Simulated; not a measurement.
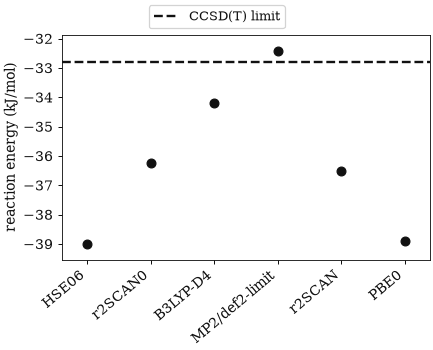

Electronic reaction energy of C₃H₁₀Si₂ ([SiH3]CC1C[SiH2]1) + AsNH₄ (N[AsH2]) → SiAsNH₆ (N[AsH][SiH3]) + C₃H₈Si (CC1C[SiH2]1) (SMILES in brackets) at several levels (functionals in def2-TZVPP unless a basis is named), isolated molecules at PBE0-D4 triple-zeta geometries, minima by their frequencies, no zero-point or thermal terms. The line is frozen-core CCSD(T) at the basis limit (MP2 extrapolated from triple and quadruple zeta, plus CCSD(T) less MP2 in a smaller set). No dispersion term is added to HSE06, r2SCAN0, r2SCAN and PBE0.

> Which level comes closest to the line (CCSD(T) limit), and which misses most?

Closest MP2/def2-limit (−32.4 kJ/mol), against −32.8 kJ/mol; farthest HSE06 (−39.0 kJ/mol).

> Give the values.

```tsv
level	kJ/mol	less CCSD(T) limit
HSE06	−39.0	−6.2
r2SCAN0	−36.2	−3.4
B3LYP-D4	−34.2	−1.4
MP2/def2-limit	−32.4	0.4
r2SCAN	−36.5	−3.7
PBE0	−38.9	−6.1
CCSD(T) limit	−32.8	0.0
```

Known limits of this run: no scalar relativity up to krypton; outer-core shells are correlated without core-valence functions, which makes the correlated values less sure; one conformer of each flexible molecule.
